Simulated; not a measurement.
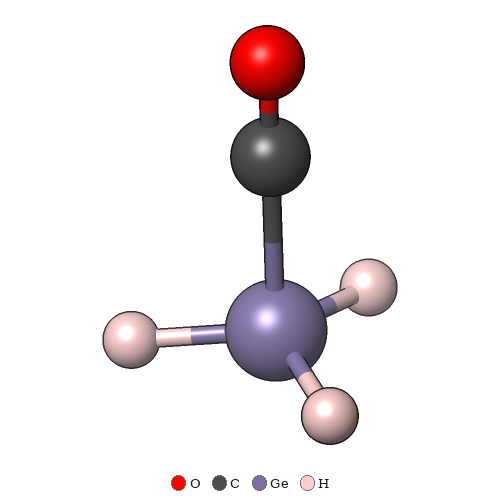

Figure made from data computed with an electronic-structure code.

A ball-and-stick model of a molecule. Every bond is drawn as one stick, whatever its order.

The species has charge +1 and is a spin singlet.

**Which formula does it have?**

CH₃GeO⁺, 6 atoms: 1 carbon, 3 hydrogen, 1 germanium and 1 oxygen.

**Count the bonded pairs by element.**

3 Ge–H, 1 C–O, 1 C–Ge. Sticks follow a distance rule.

**How many sets of symmetry-equivalent atoms are there?**

4: 1 O, 1 C, 1 Ge, 3 H.

**What is the point group of this geometry?**

C3v.

The run behind this (6 atoms in its input) took 15 s of wall time on 2 threads of Arm Neoverse V2. The host was shared with other jobs. The program was a development build.
